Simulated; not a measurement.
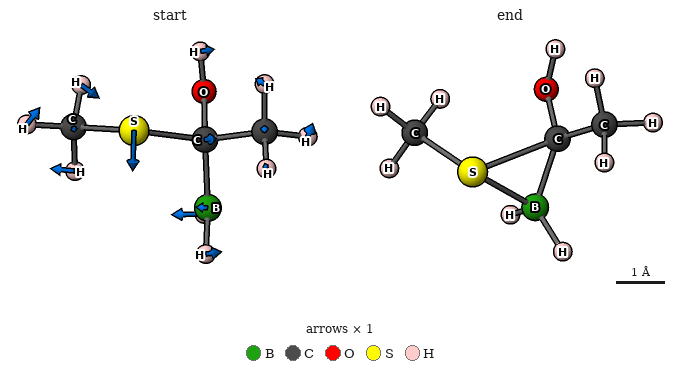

The structure of C₃H₉BOS before (left) and after (right) a relaxation, at one scale. The blue arrows give the displacements, at their true length.

The picture is a ball-and-stick view, seen at a tilt.

The run was meant to prepare an end point of a later path (torsion) calculation, from a guessed geometry; whether the relaxed structure still is that end point isn't judged here.

Theory: RKS PBE-D4/def2-SVP.

The input:
```yaml
crystal:
  periodic: [false, false, false]
  atoms:
    - { symbol: B, position_ang: [-1.3679, -0.4739, 0.7093] }
    - { symbol: C, position_ang: [0.0355, -0.4972, 0.0377] }
    - { symbol: C, position_ang: [0.739, -1.7322, 0.5552] }
    - { symbol: O, position_ang: [-0.0247, -0.5772, -1.3601] }
    - { symbol: S, position_ang: [0.9924, 1.0027, 0.4905] }
    - { symbol: C, position_ang: [0.0871, 2.2275, -0.5305] }
    - { symbol: H, position_ang: [-1.5068, -0.3432, 1.8743] }
    - { symbol: H, position_ang: [-2.3442, -0.4248, 0.0108] }
    - { symbol: H, position_ang: [0.2302, -2.6441, 0.3303] }
    - { symbol: H, position_ang: [1.7952, -1.7875, 0.1587] }
    - { symbol: H, position_ang: [0.8582, -1.6933, 1.6974] }
    - { symbol: H, position_ang: [0.8329, -0.5456, -1.7298] }
    - { symbol: H, position_ang: [-1.0417, 2.2415, -0.2932] }
    - { symbol: H, position_ang: [0.1983, 1.9867, -1.5867] }
    - { symbol: H, position_ang: [0.4945, 3.2098, -0.3346] }
basis:
  gaussian: { orbitals: def2-SVP }
hamiltonian:
  xc: pbe
  dispersion: d4
relax:
  f_tol: 0.015
  max_steps: 40
```

Command:
```bash
dft run input.yaml --threads 2 --pin off --max-ram 3072MiB --backend cpu --events-out ev --progress --plain --runs-dir out
```

Describe what moved and what it gained.

Answer. The energy falls by 1.243 eV in 11 accepted moves (13 points after the start). The largest force component goes from 3 to 0.0098 eV/Å. The line search rejected the trial steps at points 8, 10 of the run, counted from 0. S5 moves most after the best rigid fit: 0.92 Å. By element the largest moves are S 0.92 Å, H 0.73 Å, C 0.31 Å, B 0.27 Å, O 0.08 Å. Among the contacts that change: B1–S5 2.793 → 2.005 Å, C2–S5 1.836 → 2.122 Å, O4–H12 0.934 → 0.981 Å, C3–H9 1.068 → 1.112 Å. Among the angles between lasting bonds that change: B1–C2–S5 110.6° → 63.8°, B1–C2–C3 106.5° → 124.4°, C3–C2–O4 108.3° → 114.8°. Among other motions, torsion angles change about S5–C6 by about 55°, C2–S5 by about 30°.

The PBE-D4/def2-SVP relaxation behind this (15 atoms in its input) took 80 s of wall time on 2 threads of Arm Neoverse N1, with a peak memory of 0.18 GiB. The host was shared with other jobs. The program was a development build.
